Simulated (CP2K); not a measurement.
# AM1 run of CH8BGeN (SMILES B[CH2][GeH2][NH2])

Aim: the vertical singlet–triplet gap of CH8BGeN at AM1, from 2 runs. 

The calculation is run with CP2K 2026.2.

### Step 1. The system as given

The species is CH8BGeN (12 atoms), meant as a singlet with charge 0. As SMILES, `B[CH2][GeH2][NH2]`. Geometry: a rough force-field guess. This is one conformer, not always the lowest.

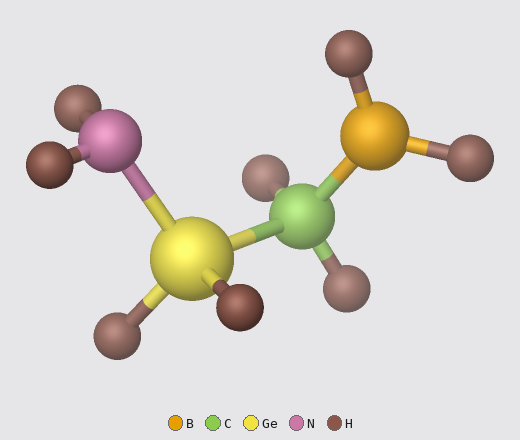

Viewed from a chosen angle; boron amber, carbon green, germanium yellow, nitrogen pink, hydrogen brown.

### Step 2. Energy and gradient at AM1

The input, gas.inp:

```
&GLOBAL
   PROJECT_NAME gas
   RUN_TYPE ENERGY_FORCE
   PRINT_LEVEL MEDIUM
&END GLOBAL
&FORCE_EVAL
   METHOD Quickstep
   &DFT
      &QS
         METHOD AM1
         EPS_DEFAULT 1.0E-10
         &SE
            &COULOMB
               CUTOFF [angstrom] 50
               RC_RANGE [angstrom] 0
            &END COULOMB
            &EXCHANGE
               CUTOFF [angstrom] 50
               RC_RANGE [angstrom] 0
            &END EXCHANGE
         &END SE
      &END QS
      &POISSON
         PERIODIC NONE
         POISSON_SOLVER ANALYTIC
      &END POISSON
      &SCF
         SCF_GUESS ATOMIC
         EPS_SCF 1.0E-06
         MAX_SCF 50
         &OT
            MINIMIZER DIIS
            PRECONDITIONER FULL_ALL
         &END OT
         &OUTER_SCF
            EPS_SCF 1.0E-06
            MAX_SCF 8
         &END OUTER_SCF
      &END SCF
      &PRINT
         &MOMENTS
            PERIODIC F
            REFERENCE COM
            MAX_MOMENT 1
         &END MOMENTS
         &MO_CUBES
            NLUMO 1
            NHOMO -1
            WRITE_CUBE F
         &END MO_CUBES
         &HIRSHFELD OFF
         &END HIRSHFELD
      &END PRINT
   &END DFT
   &SUBSYS
      &CELL
         ABC 12 12.2 11.1
         PERIODIC NONE
      &END CELL
      &COORD
         UNIT bohr
         B     -2.0072671     2.7559766     0.7659060
         C     -2.0212511     0.3866380    -0.9853032
         Ge     1.3624925    -0.8964861    -1.1616146
         N      2.6250186    -1.7993972     2.0889033
         H     -2.7641024     4.7785505    -0.1432412
         H     -1.5131037     2.7452051     2.8918479
         H     -3.2244397    -1.0718527    -0.1702643
         H     -2.5851453     0.9070685    -2.9324770
         H      1.5068676    -3.2127234    -2.8081330
         H      3.2078101     1.1733310    -2.1529650
         H      4.2518838    -2.6342782     1.9350796
         H      1.3067456    -3.2361560     2.7363234
      &END COORD
      &TOPOLOGY
         &CENTER_COORDINATES
         &END CENTER_COORDINATES
      &END TOPOLOGY
   &END SUBSYS
   &PRINT
      &FORCES ON
      &END FORCES
   &END PRINT
&END FORCE_EVAL
```

Command:

```bash
OMP_NUM_THREADS=1 cp2k.psmp -i gas.inp -o gas.out
```

The program printed:

```text
CP2K| version string:                                       CP2K version 2026.2
[...]
 GLOBAL| Method name                                                        CP2K
[...]
 GLOBAL| Run type                                                   ENERGY_FORCE
[...]
                             - Atoms:                                         12
[...]
                             - Spherical basis functions:                     24
[...]
 Number of electrons:                                                         24
[...]
     1 OT DIIS     0.15E+00    0.0     0.32447487       -17.0319197649 -1.70E+01
[...]
     6 OT DIIS     0.15E+00    0.0     0.00000052       -21.8994015432 -2.09E-10
  *** SCF run converged in     6 steps ***
  Core-core repulsion energy [eV]:                           1367.67766275454619
  Core Hamiltonian energy [eV]:                              -901.22921674768804
  Two-electron integral energy [eV]:                        -2124.72293525451596
  Electronic energy [eV]:                                   -1963.59068437494602
  Total energy [eV]:                                         -595.91302162039995
  Atomic reference energy [eV]:                               596.97178011871745
  Heat of formation [kcal/mol]:                                24.41555292732206
[...]
 SE_DIPOLE| Moment [Debye]         -0.00496743       1.89831004       1.15912732
 SE_DIPOLE| Derivative [a.u.]       0.00000000       0.00000000       0.00000000
 *** WARNING in qs_scf_post_se.F:140 :: Printing of MO cube files not ***
 *** implemented for Semi-Empirical method.                           ***
 ENERGY| Total FORCE_EVAL ( QS ) energy [hartree]            -21.899401543216484
 FORCES| Atomic forces [hartree/bohr]
 FORCES|   Atom     x               y               z               |f|
 FORCES|      1 -2.78321425E-02  7.95177500E-03 -5.12540630E-02   5.88628733E-02
 FORCES|      2 -2.41380944E-03  3.29888368E-02  1.69053167E-02   3.71467302E-02
 FORCES|      3  3.47286400E-02  3.14660635E-03  6.34623284E-03   3.54436770E-02
 FORCES|      4 -6.37795981E-02 -3.80581452E-02  9.43522511E-03   7.48684381E-02
 FORCES|      5  1.27912078E-02 -2.49348020E-02  8.84515635E-03   2.93870063E-02
 FORCES|      6  8.81667049E-03 -5.56059322E-03  2.31126915E-02   2.53544943E-02
 FORCES|      7 -8.94039033E-03 -4.28580319E-03  4.57843763E-03   1.09206584E-02
 FORCES|      8 -2.95600228E-03 -2.71059984E-04  3.33079444E-03   4.46157086E-03
 FORCES|      9 -1.57456027E-03 -9.51628342E-03 -6.27653497E-03   1.15079877E-02
 FORCES|     10 -2.39672696E-03 -1.22564211E-03  1.59009817E-03   3.12648539E-03
 FORCES|     11  1.53486423E-02 -3.70209721E-03 -2.74547195E-03   1.60257281E-02
 FORCES|     12  3.82080692E-02  4.34672082E-02 -1.38678828E-02   5.95111159E-02
 FORCES| Sum     5.96744876E-16 -1.80411242E-16  6.38378239E-16
[...]
```

Wall time 1.1 s (1 thread of Arm Neoverse N1, shared host); peak memory 0.14 GiB.

### Step 3. The triplet at the same level

The input, job.inp:

```
&FORCE_EVAL
  METHOD QS
  &DFT
    MULTIPLICITY 3
    UKS T
    &QS
      METHOD AM1
      EPS_DEFAULT 1.0E-10
      &SE
        &COULOMB
          CUTOFF [angstrom] 50
          RC_RANGE [angstrom] 0
        &END COULOMB
        &EXCHANGE
          CUTOFF [angstrom] 50
          RC_RANGE [angstrom] 0
        &END EXCHANGE
      &END SE
    &END QS
    &POISSON
      PERIODIC NONE
      POISSON_SOLVER ANALYTIC
    &END POISSON
    &SCF
      SCF_GUESS ATOMIC
      EPS_SCF 1.0E-06
      MAX_SCF 50
      &OT
        MINIMIZER DIIS
        PRECONDITIONER FULL_ALL
      &END OT
      &OUTER_SCF
        EPS_SCF 1.0E-06
        MAX_SCF 5
      &END OUTER_SCF
    &END SCF
    &PRINT
      &MOMENTS
        PERIODIC F
        REFERENCE COM
        MAX_MOMENT 1
      &END MOMENTS
      &MO_CUBES
        NLUMO 5
        NHOMO -1
        WRITE_CUBE F
      &END MO_CUBES
      &HIRSHFELD OFF
      &END HIRSHFELD
    &END PRINT
  &END DFT
  &SUBSYS
    &CELL
      ABC 12 12.2 11.1
      PERIODIC NONE
    &END CELL
    &COORD
      UNIT bohr
      B     -2.0072671     2.7559766     0.7659060
      C     -2.0212511     0.3866380    -0.9853032
      Ge     1.3624925    -0.8964861    -1.1616146
      N      2.6250186    -1.7993972     2.0889033
      H     -2.7641024     4.7785505    -0.1432412
      H     -1.5131037     2.7452051     2.8918479
      H     -3.2244397    -1.0718527    -0.1702643
      H     -2.5851453     0.9070685    -2.9324770
      H      1.5068676    -3.2127234    -2.8081330
      H      3.2078101     1.1733310    -2.1529650
      H      4.2518838    -2.6342782     1.9350796
      H      1.3067456    -3.2361560     2.7363234
    &END COORD
    &TOPOLOGY
      &CENTER_COORDINATES
      &END CENTER_COORDINATES
    &END TOPOLOGY
  &END SUBSYS
  &PRINT
    &FORCES ON
    &END FORCES
  &END PRINT
&END FORCE_EVAL
&GLOBAL
  PROJECT_NAME job
  RUN_TYPE ENERGY_FORCE
  PRINT_LEVEL MEDIUM
&END GLOBAL
```

Command:

```bash
OMP_NUM_THREADS=1 cp2k.psmp -i job.inp > job.out 2>&1
```

The program printed (excerpt; [...] marks lines left out):

```text
CP2K| version string:                                       CP2K version 2026.2
[...]
 GLOBAL| Method name                                                        CP2K
[...]
 GLOBAL| Run type                                                   ENERGY_FORCE
[...]
                             - Atoms:                                         12
[...]
                             - Spherical basis functions:                     24
[...]
 Number of electrons:                                                         13
[...]
     1 OT DIIS     0.15E+00    0.0     0.15743537       -16.9981845976 -1.70E+01
[...]
    13 OT DIIS     0.15E+00    0.0     0.00000085       -21.7989356049 -3.81E-10
  *** SCF run converged in    13 steps ***
  Core-core repulsion energy [eV]:                           1367.67766275454619
  Core Hamiltonian energy [eV]:                              -887.83389358014176
  Two-electron integral energy [eV]:                        -2146.04594716794418
  Electronic energy [eV]:                                   -1960.85686716411374
  Total energy [eV]:                                         -593.17920440956766
  Atomic reference energy [eV]:                               596.97178011871745
  Heat of formation [kcal/mol]:                                87.45888047629813
[...]
 SE_DIPOLE| Moment [Debye]         -1.35574435       2.44796698      -2.06967417
 SE_DIPOLE| Derivative [a.u.]       0.00000000       0.00000000       0.00000000
 *** WARNING in qs_scf_post_se.F:140 :: Printing of MO cube files not ***
 *** implemented for Semi-Empirical method.                           ***
 ENERGY| Total FORCE_EVAL ( QS ) energy [hartree]            -21.798935604992700
[...]
```

Run time: 1.9 s. Hardware: 1 thread of Arm Neoverse N1, shared host; peak memory 0.14 GiB.

### Step 4. Results

Level: AM1.

| quantity | value |
| --- | --- |
| singlet: total energy | -21.89940 Eh |
| singlet: dipole moment | 2.22 D |
| singlet: heat of formation at this unrelaxed shape | 24.4 kcal/mol |
| singlet: largest force on an atom | 3.850 eV/Å |
| triplet: total energy | -21.79894 Eh |
| triplet: dipole moment | 3.48 D |
| triplet: heat of formation at this unrelaxed shape | 87.5 kcal/mol |
| triplet: largest force on an atom | 5.175 eV/Å |
| vertical energy of the triplet above the singlet | 2.734 eV |

**Reading.** At this shape the triplet lies 2.73 eV (264 kJ/mol) above the singlet. The largest force (singlet) is 3.85 eV/Å: the shape isn't a stationary point for this species at this level.
